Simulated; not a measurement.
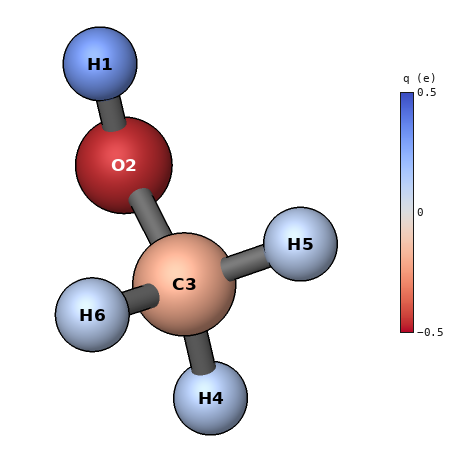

Atoms are coloured by their Mulliken charges. Computed geometry: PBE0-D4/def2-TZVP optimisation. Method: RKS PBE0-D4/def2-TZVP.

List the Mulliken charges.

```csv
atom,value (e)
H1,0.31
O2,−0.46
C3,−0.19
H4,0.13
H5,0.11
H6,0.11
```

Mulliken values depend strongly on the basis set and can even reverse the polarity of a bond.

Timing: the PBE0-D4/def2-TZVP relaxation behind this (6 atoms in its input) needed 1.1 s on 8 threads of Intel Xeon 6975P-C. The host was shared, and the program was a development build.
